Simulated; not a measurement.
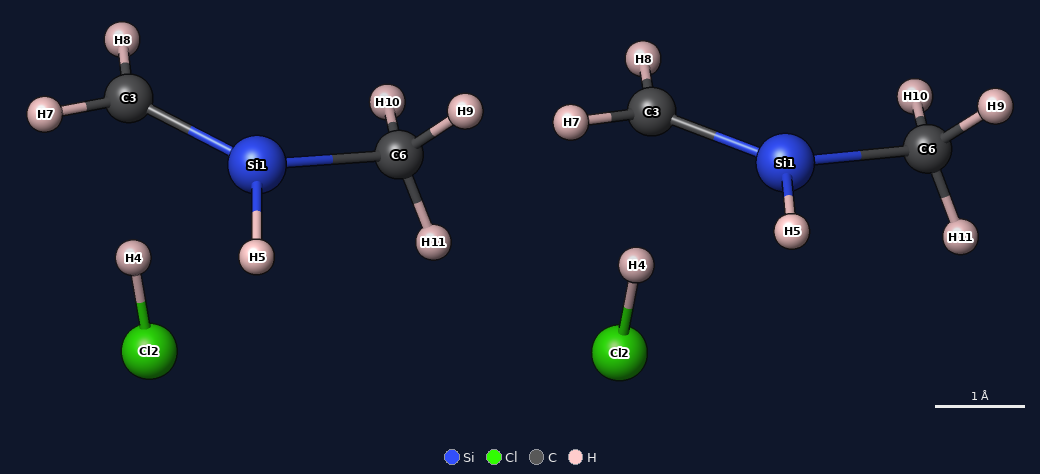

Two geometries of C2H7ClSi (started from a transition state, displaced along its imaginary mode), drawn at one scale. One is the start of a relaxation, the other its converged end. Style: ball-and-stick. Shown at a tilt.

Method: RKS PBE0-D4/def2-TZVP. (force threshold 0.005 eV/Å; at most 200 steps)

Q: Which one is relaxed?

A: The right one is the relaxed one. The largest move after the best rigid fit is that of Cl2, 0.68 Å. Largest moves by element: Cl 0.68 Å, H 0.42 Å, C 0.16 Å, Si 0.11 Å. Some distances before and after: Si1–Cl2 3.229 → 3.829 Å, Cl2–H4 1.213 → 1.319 Å, Si1–C3 1.690 → 1.704 Å, C3–H7 1.093 → 1.084 Å. Bond angles that change, for instance: Si1–C6–H9 108.6° → 111.0°. After 18 accepted moves (21 points after the start) the energy has fallen by 28.6 kJ/mol. The largest force component goes from 3.5 to 0.0021 eV/Å. The line search rejected the trial steps at points 3, 11, 20 of the run, counted from 0. The run took about 3 core-minutes on a shared host.
